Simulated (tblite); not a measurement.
**Energy and gradient calculation of CH₅SSi (charge −1)**

System: CH₅SSi, charge −1.
Method: GFN1-xTB, R-SCC (tblite 0.8.0).

The geometry is that of the parent species in another charge or spin state. The geometry comes from this level: GFN2-xTB.

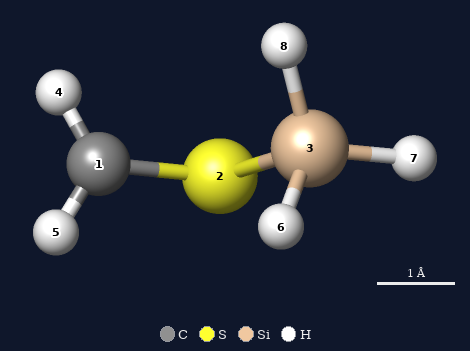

**Figure 1.** The structure as given in the input (ball-and-stick view, seen at an oblique angle; atoms are numbered from 1 in the order of the input).

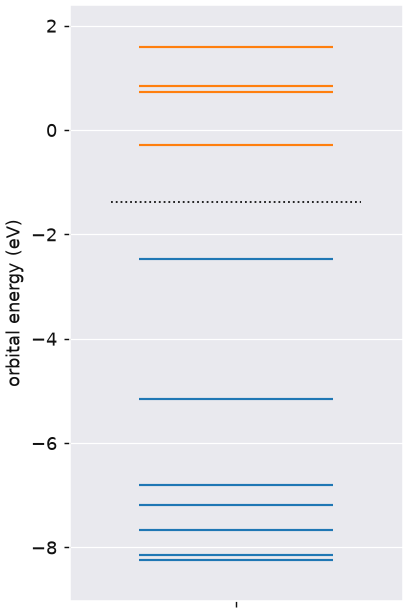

**Figure 2.** Orbital energies near the frontier; the dotted line parts filled from empty levels, and levels within 0.02 eV of each other stand side by side. Highest filled −2.46 eV, lowest empty −0.29 eV, 2.17 eV apart.

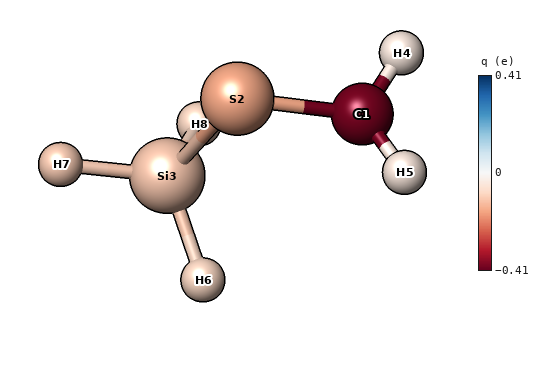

**Figure 3.** Mulliken charges, as the colour of each atom (ball-and-stick view, seen at an oblique angle; atoms are numbered from 1 in the order of the input). By element: C −0.39, S −0.15, Si −0.11 and H −0.10 to −0.04 e.

The input that produced these results follows, with the program's output.

The input (xtb_job.py)
```python
# GFN1-xTB energy and gradient
import json
import numpy as np
from tblite.interface import Calculator

symbols = ["C", "S", "Si", "H", "H", "H", "H", "H"]
numbers = np.array([6, 16, 14, 1, 1, 1, 1, 1])
positions = np.array([
    [-0.739890, 0.762340, -1.259220],
    [-0.763500, -0.831250, -0.635430],
    [0.609970, -0.606960, 1.028240],
    [-0.116890, 0.975800, -2.105920],
    [-1.552950, 1.420260, -1.016300],
    [0.052440, 0.407610, 1.913720],
    [0.617230, -1.944640, 1.591150],
    [1.893600, -0.183160, 0.483750],
]) / 0.5291772

xtb = Calculator("GFN1-xTB", numbers, positions, charge=-1, uhf=0)
xtb.set("accuracy", 0.1)
sp = xtb.singlepoint()

print(f"Energy: {sp.get('energy') * 27.211386:.8f} eV")
eps = np.atleast_2d(sp.get("orbital-energies")) * 27.211386
occ = np.atleast_2d(sp.get("orbital-occupations"))
filled = occ.sum(axis=0) if eps.shape[0] == 1 else occ[0]
homo = np.nonzero(filled > 0.5)[0].max()
print(f"HOMO {eps[0, homo]:.4f} eV")
if homo + 1 < eps.shape[1]:
    print(f"LUMO {eps[0, homo + 1]:.4f} eV, gap {eps[0, homo + 1] - eps[0, homo]:.4f} eV")
mu = sp.get("dipole") * 2.541746
print(f"|mu|: {np.linalg.norm(mu):.4f} D, components " + " ".join(f"{c:.4f}" for c in mu))
q = sp.get("charges")
g = sp.get("gradient")
print("atom     charge      dE/dx        dE/dy        dE/dz   (Eh/bohr)")
for i, s in enumerate(symbols):
    print(f"{s:<2}{i + 1:<3} {q[i]:9.4f} {g[i, 0]:12.7f} {g[i, 1]:12.7f} {g[i, 2]:12.7f}")
print(f"gradient norm {np.linalg.norm(g):.6f} Eh/bohr")
out = {k: np.asarray(sp.get(k)).tolist() for k in ("energy", "gradient", "charges", "dipole", "orbital-energies", "orbital-occupations")}
out.update(symbols=symbols, positions=(positions * 0.529177210903).tolist())
json.dump(out, open("results.json", "w"))
```

Run as:
```bash
python xtb_job.py
```

Output
```
------------------------------------------------------------
  cycle        total energy    energy error   density error
------------------------------------------------------------
      1     -10.50979505843  -1.0597032E+01   5.1366977E-01
      2     -10.53418051840  -2.4385460E-02   2.9953987E-01
      3     -10.53003382930   4.1466891E-03   7.9444375E-02
      4     -10.53637731441  -6.3434851E-03   7.4560020E-03
      5     -10.53641390640  -3.6591993E-05   1.5795854E-03
      6     -10.53641412924  -2.2283970E-07   4.1719518E-04
      7     -10.53641420494  -7.5698967E-08   7.6050516E-05
      8     -10.53641420996  -5.0184710E-09   1.2936812E-05
      9     -10.53641421003  -7.1802120E-11   3.1155802E-06
     10     -10.53641421003  -5.7909233E-13   8.8150235E-07
------------------------------------------------------------

 total:                                   0.008 sec
Energy: -286.71043413 eV
HOMO -2.4643 eV
LUMO -0.2945 eV, gap 2.1698 eV
|mu|: 2.6073 D, components 1.6441 0.1305 2.0194
atom     charge      dE/dx        dE/dy        dE/dz   (Eh/bohr)
C 1     -0.3888   -0.0051452   -0.0261838    0.0027440
S 2     -0.1549   -0.0167615    0.0256433   -0.0312764
Si3     -0.1085    0.0330758    0.0027558    0.0403859
H 4     -0.0414   -0.0007940   -0.0015141    0.0067505
H 5     -0.0418    0.0050097   -0.0032743    0.0018177
H 6     -0.0826   -0.0083535    0.0054467   -0.0026470
H 7     -0.0993   -0.0081078   -0.0053733   -0.0080536
H 8     -0.0826    0.0010764    0.0024997   -0.0097211
gradient norm 0.076318 Eh/bohr
```

Key numbers

```json
{"quantity": "outcome", "value": "converged"}
{"quantity": "total energy", "value": "−10.536414 hartree"}
{"quantity": "basis functions", "value": "32"}
{"quantity": "largest force", "value": "2.688 eV/Å"}
{"quantity": "HOMO", "value": "−2.46 eV"}
{"quantity": "LUMO", "value": "−0.29 eV"}
{"quantity": "hardware", "value": "1 thread of Intel Xeon @ 2.70GHz, 189 GiB of memory available, shared host"}
{"quantity": "peak memory", "value": "0.067 GiB"}
```

The tblite run behind this (8 atoms in its input) needed 0.24 s of wall time on one thread of Intel Xeon at 2.7 GHz. The machine was shared with other jobs.
